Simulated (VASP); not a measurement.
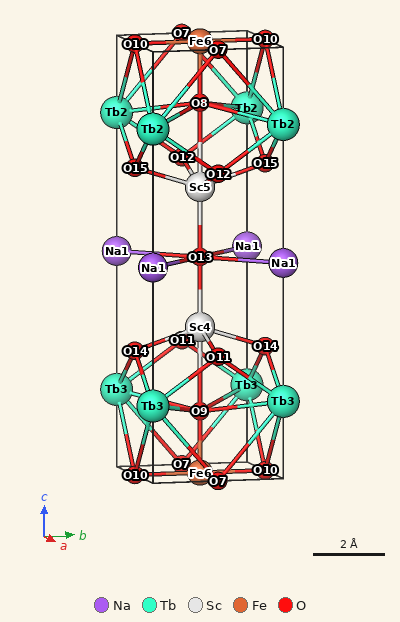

The input geometry (ball-and-stick view of the cell of the calculation, seen slightly off an axis; atoms are numbered from 1 in the order of the input). An atom can appear more than once, as a periodic image.

**NaTb₂Sc₂FeO₉: geometry relaxation (part 1 of 6)**

System: NaTb₂Sc₂FeO₉ (P4/mmm, 15 atoms in the cell).
Method: Kohn-Sham DFT of a periodic cell, SCAN, VASP PAW PBE potentials, recommended (VASP 6.6.1).

The structure was built on a prototype by a generator; it need not be a known phase. The run did not end well. It belongs to a series of runs on one base structure; here: xc = SCAN.

### INCAR
```
ALGO = Normal
EDIFF = 1E-7
EDIFFG = -0.005
ENCUT = 600
IBRION = 2
ISIF = 3
ISMEAR = -1
ISPIN = 2
KPAR = 4
LASPH = T
LCHARG = F
LMAXMIX = 6
LMIXTAU = T
LORBIT = 11
LREAL = F
LWAVE = F
MAGMOM = 0 6 6 0 0 3 0 0 0 0 0 0 0 0 0
METAGGA = SCAN
NELM = 120
NSW = 40
PREC = Accurate
SIGMA = 0.05
```

### KPOINTS
```
k-points
0
Gamma
  7 7 3
```

### POSCAR
```
NaTb2Sc2FeO9
1.0
    3.8602700000      0.0000000000      0.0000000000
    0.0000000000      3.8602700000      0.0000000000
    0.0000000000      0.0000000000     12.4060400000
Na Tb Sc Fe O
1 2 2 1 9
Direct
    0.0000000000      0.0000000000      0.5000000000
    0.0000000000      0.0000000000      0.8210200000
    0.0000000000      0.0000000000      0.1789800000
    0.5000000000      0.5000000000      0.3374900000
    0.5000000000      0.5000000000      0.6625100000
    0.5000000000      0.5000000000      0.0000000000
    0.0000000000      0.5000000000      0.0000000000
    0.5000000000      0.5000000000      0.8576700000
    0.5000000000      0.5000000000      0.1423300000
    0.5000000000      0.0000000000      0.0000000000
    0.0000000000      0.5000000000      0.2879000000
    0.0000000000      0.5000000000      0.7121000000
    0.5000000000      0.5000000000      0.5000000000
    0.5000000000      0.0000000000      0.2879000000
    0.5000000000      0.0000000000      0.7121000000
```

Machine: 4 threads of Intel Xeon (Sapphire Rapids), 176 GiB of memory available, shared host.

Launch command:
```bash
cat potpaw_PBE.64/Na_pv/POTCAR potpaw_PBE.64/Tb/POTCAR potpaw_PBE.64/Sc_sv/POTCAR potpaw_PBE.64/Fe/POTCAR potpaw_PBE.64/O/POTCAR > POTCAR
mpirun -np 4 vasp_std > vasp.out
```

### OSZICAR
```
N       E                     dE             d eps       ncg     rms          rms(c)
DAV:   1     0.195544760898E+04    0.19554E+04   -0.56812E+04 11423   0.692E+03
DAV:   2     0.272102897519E+03   -0.16833E+04   -0.15755E+04 11254   0.137E+03
DAV:   3    -0.211615165960E+03   -0.48372E+03   -0.41940E+03 10670   0.407E+02
DAV:   4    -0.312487350117E+03   -0.10087E+03   -0.97548E+02 10650   0.169E+02
DAV:   5    -0.323641637586E+03   -0.11154E+02   -0.10952E+02 12200   0.601E+01    0.424E+02
DAV:   6    -0.370509323994E+03   -0.46868E+02   -0.33936E+02 11154   0.208E+02    0.954E+02
DAV:   7    -0.582304526260E+03   -0.21180E+03   -0.17691E+02 11464   0.172E+02    0.137E+03
DAV:   8    -0.304172966134E+03    0.27813E+03   -0.29075E+02 10627   0.302E+02    0.716E+02
DAV:   9    -0.470307584837E+03   -0.16613E+03   -0.63867E+02 11220   0.538E+02    0.244E+02
DAV:  10    -0.278062324388E+03    0.19225E+03   -0.11018E+03 12256   0.164E+02    0.993E+02
DAV:  11    -0.269218514903E+03    0.88438E+01   -0.24633E+02 11680   0.133E+02    0.668E+02
DAV:  12    -0.290804945180E+03   -0.21586E+02   -0.26964E+02 13056   0.372E+02    0.200E+02
DAV:  13    -0.285117849222E+03    0.56871E+01   -0.14669E+02 13088   0.766E+01    0.222E+02
DAV:  14    -0.284820273324E+03    0.29758E+00   -0.46371E+01 12856   0.423E+01    0.226E+02
DAV:  15    -0.281387816151E+03    0.34325E+01   -0.11434E+01 12984   0.254E+01    0.241E+02
DAV:  16    -0.285432253855E+03   -0.40444E+01   -0.59683E+00 13000   0.173E+01    0.237E+02
DAV:  17    -0.282007354922E+03    0.34249E+01   -0.16572E+00 12904   0.141E+01    0.235E+02
DAV:  18    -0.276638031607E+03    0.53693E+01   -0.26023E+00 12800   0.220E+01    0.234E+02
DAV:  19    -0.271352858630E+03    0.52852E+01   -0.11324E+01 12336   0.281E+01    0.235E+02
DAV:  20    -0.270768514653E+03    0.58434E+00   -0.16746E+00 13264   0.154E+01    0.233E+02
DAV:  21    -0.270419627628E+03    0.34889E+00   -0.53158E-01 13424   0.510E+00    0.236E+02
DAV:  22    -0.269774492208E+03    0.64514E+00   -0.13259E-01 12680   0.490E+00    0.234E+02
DAV:  23    -0.264572902268E+03    0.52016E+01   -0.17825E+00 11640   0.435E+01    0.217E+02
DAV:  24    -0.260251761980E+03    0.43211E+01   -0.30226E+00 11464   0.616E+01    0.183E+02
DAV:  25    -0.260067146323E+03    0.18462E+00   -0.23206E+00 12800   0.129E+01    0.197E+02
DAV:  26    -0.260127618850E+03   -0.60473E-01   -0.58843E-01 13480   0.357E+00    0.202E+02
DAV:  27    -0.260203153014E+03   -0.75534E-01   -0.48083E-02 12976   0.214E+00    0.201E+02
DAV:  28    -0.260022021039E+03    0.18113E+00   -0.50598E-02 13088   0.383E+00    0.199E+02
DAV:  29    -0.259557372421E+03    0.46465E+00   -0.33745E-01 10480   0.183E+01    0.189E+02
DAV:  30    -0.259648203263E+03   -0.90831E-01   -0.22071E-01 11192   0.311E+00    0.190E+02
DAV:  31    -0.259636132090E+03    0.12071E-01   -0.80538E-02 11193   0.221E+00    0.189E+02
DAV:  32    -0.259754688523E+03   -0.11856E+00   -0.28779E-01 11360   0.538E+00    0.188E+02
DAV:  33    -0.259858254298E+03   -0.10357E+00   -0.17126E-01 11012   0.477E+00    0.187E+02
DAV:  34    -0.259952446453E+03   -0.94192E-01   -0.40680E-01 11764   0.618E+00    0.184E+02
DAV:  35    -0.259930504959E+03    0.21941E-01   -0.66620E-02 12243   0.330E+00    0.182E+02
DAV:  36    -0.259991940393E+03   -0.61435E-01   -0.28476E-01 11384   0.138E+01    0.195E+02
DAV:  37    -0.259780474021E+03    0.21147E+00   -0.11378E+00 10215   0.365E+01    0.165E+02
DAV:  38    -0.260154903536E+03   -0.37443E+00   -0.35595E-01 12480   0.125E+01    0.147E+02
DAV:  39    -0.260171903791E+03   -0.17000E-01   -0.14512E-01 12280   0.196E+00    0.147E+02
DAV:  40    -0.260720735781E+03   -0.54883E+00   -0.60225E-01  9816   0.264E+01    0.131E+02
DAV:  41    -0.260668667692E+03    0.52068E-01   -0.28561E-01 12120   0.320E+00    0.129E+02
DAV:  42    -0.260647158010E+03    0.21510E-01   -0.96746E-02 12096   0.279E+00    0.124E+02
DAV:  43    -0.260867710783E+03   -0.22055E+00   -0.11931E-01 12120   0.637E+00    0.130E+02
DAV:  44    -0.260950301313E+03   -0.82591E-01   -0.10793E-01 13110   0.206E+00    0.129E+02
DAV:  45    -0.262034588351E+03   -0.10843E+01   -0.29698E-01 10713   0.106E+01    0.125E+02
DAV:  46    -0.261979506664E+03    0.55082E-01   -0.10654E-01 12260   0.207E+00    0.124E+02
DAV:  47    -0.262145513090E+03   -0.16601E+00   -0.66967E-02 12856   0.279E+00    0.126E+02
DAV:  48    -0.262597543846E+03   -0.45203E+00   -0.14843E-01 11451   0.445E+00    0.119E+02
DAV:  49    -0.261992947580E+03    0.60460E+00   -0.14365E-01 11680   0.490E+00    0.114E+02
DAV:  50    -0.261287990800E+03    0.70496E+00   -0.28334E-01 11670   0.604E+00    0.110E+02
DAV:  51    -0.267049048353E+03   -0.57611E+01   -0.70004E+00 10904   0.334E+01    0.142E+02
DAV:  52    -0.263963106161E+03    0.30859E+01   -0.20208E+00 12188   0.189E+01    0.137E+02
DAV:  53    -0.265035705343E+03   -0.10726E+01   -0.68061E-01 11735   0.101E+01    0.137E+02
DAV:  54    -0.263981201849E+03    0.10545E+01   -0.31372E-01 11484   0.737E+00    0.139E+02
DAV:  55    -0.264341192037E+03   -0.35999E+00   -0.95607E-01 11669   0.763E+00    0.139E+02
DAV:  56    -0.273618475510E+03   -0.92773E+01   -0.12286E+01 11912   0.726E+01    0.159E+02
DAV:  57    -0.270727529580E+03    0.28909E+01   -0.10203E+01 12880   0.441E+01    0.163E+02
DAV:  58    -0.271078230807E+03   -0.35070E+00   -0.17186E+00 12872   0.766E+00    0.184E+02
DAV:  59    -0.266401547312E+03    0.46767E+01   -0.43599E+00 11768   0.250E+01    0.166E+02
DAV:  60    -0.267107850037E+03   -0.70630E+00   -0.13951E+00 12241   0.178E+01    0.175E+02
DAV:  61    -0.279674073705E+03   -0.12566E+02   -0.98156E+00 11448   0.576E+01    0.230E+02
DAV:  62    -0.271602940476E+03    0.80711E+01   -0.28296E+00 12489   0.303E+01    0.193E+02
DAV:  63    -0.268875737222E+03    0.27272E+01   -0.20123E+00 12360   0.252E+01    0.173E+02
DAV:  64    -0.266997354182E+03    0.18784E+01   -0.17964E+00 12774   0.130E+01    0.167E+02
DAV:  65    -0.267029727829E+03   -0.32374E-01   -0.10580E+00 12670   0.156E+01    0.174E+02
DAV:  66    -0.266758575611E+03    0.27115E+00   -0.17281E+00 11456   0.179E+01    0.178E+02
DAV:  67    -0.266440615861E+03    0.31796E+00   -0.45485E+00 12144   0.202E+01    0.171E+02
DAV:  68    -0.265212801645E+03    0.12278E+01   -0.84781E-01 12310   0.167E+01    0.169E+02
DAV:  69    -0.265135483785E+03    0.77318E-01   -0.29896E-01 12896   0.622E+00    0.166E+02
DAV:  70    -0.265218412113E+03   -0.82928E-01   -0.13284E-01 12905   0.524E+00    0.159E+02
DAV:  71    -0.252824517212E+03    0.12394E+02   -0.37342E+01 12232   0.112E+02    0.116E+02
DAV:  72    -0.249882371647E+03    0.29421E+01   -0.11747E+01 12848   0.555E+01    0.154E+02
DAV:  73    -0.249735180394E+03    0.14719E+00   -0.28260E+00 13272   0.768E+00    0.177E+02
DAV:  74    -0.250478801635E+03   -0.74362E+00   -0.37198E-01 13416   0.872E+00    0.175E+02
DAV:  75    -0.253409973612E+03   -0.29312E+01   -0.11356E+00 11646   0.395E+01    0.172E+02
DAV:  76    -0.257067693240E+03   -0.36577E+01   -0.17486E+02 11525   0.993E+01    0.821E+01
DAV:  77    -0.254042791025E+03    0.30249E+01   -0.66533E+00 12654   0.578E+01    0.709E+01
DAV:  78    -0.254342898023E+03   -0.30011E+00   -0.16773E+00 13120   0.236E+01    0.765E+01
DAV:  79    -0.252255681768E+03    0.20872E+01   -0.28637E+00 12834   0.346E+01    0.684E+01
DAV:  80    -0.250413351657E+03    0.18423E+01   -0.29038E+00 12752   0.152E+01    0.763E+01
DAV:  81    -0.188213096248E+03    0.62200E+02   -0.28598E+01  9262   0.221E+02    0.595E+01
DAV:  82    -0.193014849259E+03   -0.48018E+01   -0.22678E+01 12211   0.940E+01    0.786E+01
DAV:  83    -0.182330156259E+03    0.10685E+02   -0.43719E+00 12816   0.202E+01    0.757E+01
DAV:  84    -0.188349087853E+03   -0.60189E+01   -0.16450E+00 12681   0.167E+01    0.685E+01
DAV:  85    -0.194333316518E+03   -0.59842E+01   -0.26953E+01 12663   0.168E+01    0.873E+01
DAV:  86    -0.249188468224E+03   -0.54855E+02   -0.64195E+01 10758   0.111E+02    0.556E+01
DAV:  87    -0.249454773411E+03   -0.26631E+00   -0.68447E+00 12374   0.252E+01    0.511E+01
DAV:  88    -0.250439070607E+03   -0.98430E+00   -0.49098E+00 12841   0.171E+01    0.530E+01
DAV:  89    -0.250264252646E+03    0.17482E+00   -0.62688E-01 12590   0.552E+00    0.557E+01
DAV:  90    -0.254921719454E+03   -0.46575E+01   -0.11868E+00 11810   0.283E+01    0.729E+01
DAV:  91    -0.256464708314E+03   -0.15430E+01   -0.80820E+00 11795   0.795E+01    0.666E+01
DAV:  92    -0.256485311473E+03   -0.20603E-01   -0.14144E+00 12736   0.271E+01    0.714E+01
DAV:  93    -0.255376368540E+03    0.11089E+01   -0.61964E-01 12942   0.184E+01    0.743E+01
DAV:  94    -0.254602275888E+03    0.77409E+00   -0.50892E-01 12638   0.202E+01    0.749E+01
DAV:  95    -0.254806514130E+03   -0.20424E+00   -0.26162E-01 12984   0.391E+00    0.738E+01
DAV:  96    -0.257209599378E+03   -0.24031E+01   -0.57660E+00 11300   0.781E+01    0.884E+01
DAV:  97    -0.258376241118E+03   -0.11666E+01   -0.13906E+00 12568   0.202E+01    0.891E+01
DAV:  98    -0.257797578483E+03    0.57866E+00   -0.65980E-01 12568   0.155E+01    0.899E+01
DAV:  99    -0.257474422259E+03    0.32316E+00   -0.13125E+00 12436   0.247E+01    0.869E+01
DAV: 100    -0.257651115816E+03   -0.17669E+00   -0.31166E-01 12195   0.511E+00    0.853E+01
DAV: 101    -0.258165722578E+03   -0.51461E+00   -0.27694E-01 11844   0.181E+01    0.840E+01
DAV: 102    -0.258535824755E+03   -0.37010E+00   -0.41955E-01 11904   0.105E+01    0.851E+01
DAV: 103    -0.259257328312E+03   -0.72150E+00   -0.47660E-01 11942   0.149E+01    0.835E+01
DAV: 104    -0.259336172949E+03   -0.78845E-01   -0.14392E-01 11236   0.317E+00    0.846E+01
DAV: 105    -0.259342600961E+03   -0.64280E-02   -0.80010E-02 12803   0.354E+00    0.846E+01
DAV: 106    -0.259680492255E+03   -0.33789E+00   -0.32542E-01 11338   0.132E+01    0.869E+01
DAV: 107    -0.259630845213E+03    0.49647E-01   -0.13468E-01 12553   0.800E+00    0.898E+01
DAV: 108    -0.259640900298E+03   -0.10055E-01   -0.56298E-02 12112   0.113E+00    0.906E+01
DAV: 109    -0.259645629718E+03   -0.47294E-02   -0.10138E-02 13016   0.155E+00    0.904E+01
DAV: 110    -0.259714139132E+03   -0.68509E-01   -0.63386E-02 11734   0.504E+00    0.911E+01
DAV: 111    -0.259920339410E+03   -0.20620E+00   -0.16947E-01 12147   0.109E+01    0.891E+01
DAV: 112    -0.260065857009E+03   -0.14552E+00   -0.13011E-01 12755   0.514E+00    0.898E+01
DAV: 113    -0.260268347730E+03   -0.20249E+00   -0.26510E-01 12451   0.495E+00    0.901E+01
DAV: 114    -0.260260778627E+03    0.75691E-02   -0.52844E-02 11331   0.153E+00    0.903E+01
DAV: 115    -0.260177492917E+03    0.83286E-01   -0.51444E-02 12347   0.340E+00    0.917E+01
DAV: 116    -0.260056010798E+03    0.12148E+00   -0.15553E+00 11594   0.188E+01    0.852E+01
DAV: 117    -0.259853576702E+03    0.20243E+00   -0.10485E+00 11828   0.137E+01    0.838E+01
DAV: 118    -0.259837930910E+03    0.15646E-01   -0.13371E-01 12400   0.261E+00    0.842E+01
DAV: 119    -0.259855533154E+03   -0.17602E-01   -0.20665E-02 13206   0.166E+00    0.836E+01
DAV: 120    -0.259905367195E+03   -0.49834E-01   -0.36318E-02 12557   0.368E+00
   1 F= -.25990537E+03 E0= -.25989050E+03  d E =-.259905E+03  mag=    15.6436
       N       E                     dE             d eps       ncg     rms          rms(c)
DAV:   1    -0.397748191602E+03   -0.13789E+03   -0.10359E+03 10628   0.590E+02    0.125E+03
DAV:   2    -0.942246356020E+03   -0.54450E+03   -0.86049E+03 13104   0.103E+03    0.487E+02
DAV:   3    -0.406696330487E+03    0.53555E+03   -0.62176E+03 11946   0.253E+02    0.147E+03
DAV:   4    -0.541605607785E+03   -0.13491E+03   -0.11301E+03 11504   0.152E+02    0.128E+03
DAV:   5    -0.497731728422E+03    0.43874E+02   -0.17655E+02 11304   0.804E+01    0.110E+03
DAV:   6    -0.334881179438E+03    0.16285E+03   -0.36298E+02 11864   0.170E+02    0.628E+02
DAV:   7    -0.255077532862E+03    0.79804E+02   -0.31194E+02 11531   0.218E+02    0.264E+02
DAV:   8    -0.290612930126E+03   -0.35535E+02   -0.25098E+02 12914   0.102E+02    0.280E+02
DAV:   9    -0.228298665035E+03    0.62314E+02   -0.20883E+02 10796   0.115E+02    0.128E+02
DAV:  10    -0.237814595219E+03   -0.95159E+01   -0.27129E+01 12656   0.424E+01    0.154E+02
DAV:  11    -0.239639386504E+03   -0.18248E+01   -0.64597E+01 12568   0.925E+01    0.301E+02
DAV:  12    -0.248705324342E+03   -0.90659E+01   -0.44018E+01 12384   0.430E+01    0.249E+02
DAV:  13    -0.250424844386E+03   -0.17195E+01   -0.12612E+01 11976   0.567E+01    0.180E+02
DAV:  14    -0.248438981669E+03    0.19859E+01   -0.56271E+00 12403   0.530E+01    0.221E+02
DAV:  15    -0.251752713352E+03   -0.33137E+01   -0.39418E+00 12120   0.263E+01    0.173E+02
DAV:  16    -0.255727454540E+03   -0.39747E+01   -0.40754E+00 11568   0.540E+01    0.801E+01
DAV:  17    -0.257438231967E+03   -0.17108E+01   -0.69949E+00 11324   0.604E+01    0.522E+01
DAV:  18    -0.257048221350E+03    0.39001E+00   -0.22319E+00 12736   0.155E+01    0.558E+01
DAV:  19    -0.264141185338E+03   -0.70930E+01   -0.30681E+00 11440   0.251E+01    0.106E+02
DAV:  20    -0.265357758826E+03   -0.12166E+01   -0.98425E-01 13040   0.620E+00    0.122E+02
DAV:  21    -0.265437291200E+03   -0.79532E-01   -0.89230E-01 11928   0.119E+01    0.145E+02
DAV:  22    -0.263925778556E+03    0.15115E+01   -0.18945E-01 12032   0.482E+00    0.140E+02
DAV:  23    -0.262880563584E+03    0.10452E+01   -0.28462E-01 12584   0.386E+00    0.134E+02
DAV:  24    -0.264531810541E+03   -0.16512E+01   -0.16187E+00 11513   0.268E+01    0.136E+02
DAV:  25    -0.265307099771E+03   -0.77529E+00   -0.68963E-01 12656   0.658E+00    0.140E+02
DAV:  26    -0.267427718053E+03   -0.21206E+01   -0.22156E-01 11968   0.667E+00    0.148E+02
DAV:  27    -0.268501074648E+03   -0.10734E+01   -0.38686E-01 11589   0.577E+00    0.156E+02
DAV:  28    -0.268394990852E+03    0.10608E+00   -0.10325E+00 11456   0.164E+01    0.146E+02
DAV:  29    -0.270993765500E+03   -0.25988E+01   -0.52957E+00 11472   0.265E+01    0.182E+02
DAV:  30    -0.269813233673E+03    0.11805E+01   -0.19095E+00 12280   0.930E+00    0.180E+02
DAV:  31    -0.269982139291E+03   -0.16891E+00   -0.42351E-01 12696   0.305E+00    0.179E+02
DAV:  32    -0.271750342058E+03   -0.17682E+01   -0.21873E-01 12494   0.117E+01    0.180E+02
DAV:  33    -0.272155642849E+03   -0.40530E+00   -0.13571E-01 12228   0.332E+00    0.183E+02
DAV:  34    -0.269618895500E+03    0.25367E+01   -0.37997E-01 11238   0.919E+00    0.172E+02
DAV:  35    -0.276033526342E+03   -0.64146E+01   -0.81027E-01 12057   0.163E+01    0.192E+02
DAV:  36    -0.275209942867E+03    0.82358E+00   -0.32896E-01 11025   0.348E+00    0.189E+02
DAV:  37    -0.274993079834E+03    0.21686E+00   -0.84148E-02 12269   0.297E+00    0.194E+02
DAV:  38    -0.277618694380E+03   -0.26256E+01   -0.38273E-01 11098   0.110E+01    0.193E+02
DAV:  39    -0.278894810801E+03   -0.12761E+01   -0.25153E-01 12260   0.467E+00    0.199E+02
DAV:  40    -0.280408807182E+03   -0.15140E+01   -0.53630E-01 12184   0.447E+00    0.211E+02
DAV:  41    -0.276662024437E+03    0.37468E+01   -0.28506E-01 11224   0.132E+01    0.199E+02
DAV:  42    -0.278602020736E+03   -0.19400E+01   -0.40603E-01 12059   0.560E+00    0.207E+02
DAV:  43    -0.277026016742E+03    0.15760E+01   -0.73005E-01 12410   0.635E+00    0.201E+02
DAV:  44    -0.278421942553E+03   -0.13959E+01   -0.44818E-01 10939   0.983E+00    0.206E+02
DAV:  45    -0.274615430521E+03    0.38065E+01   -0.23129E+00 11848   0.133E+01    0.214E+02
DAV:  46    -0.268035385701E+03    0.65800E+01   -0.23202E+00 11387   0.356E+01    0.217E+02
DAV:  47    -0.248831799544E+03    0.19204E+02   -0.40607E+01 11384   0.107E+02    0.134E+02
DAV:  48    -0.250296550153E+03   -0.14648E+01   -0.10901E+01 12568   0.193E+01    0.652E+01
DAV:  49    -0.250556054024E+03   -0.25950E+00   -0.17287E+00 12984   0.156E+01    0.605E+01
DAV:  50    -0.250343584361E+03    0.21247E+00   -0.10774E+00 11928   0.570E+00    0.517E+01
```

Time and hardware: the SCAN cell relaxation behind this (15 atoms in its input) was stopped at its time limit after 3.4 h of wall time on 4 MPI ranks of Intel Xeon Platinum 8488C (Sapphire Rapids). The machine was shared, so the time is rough.
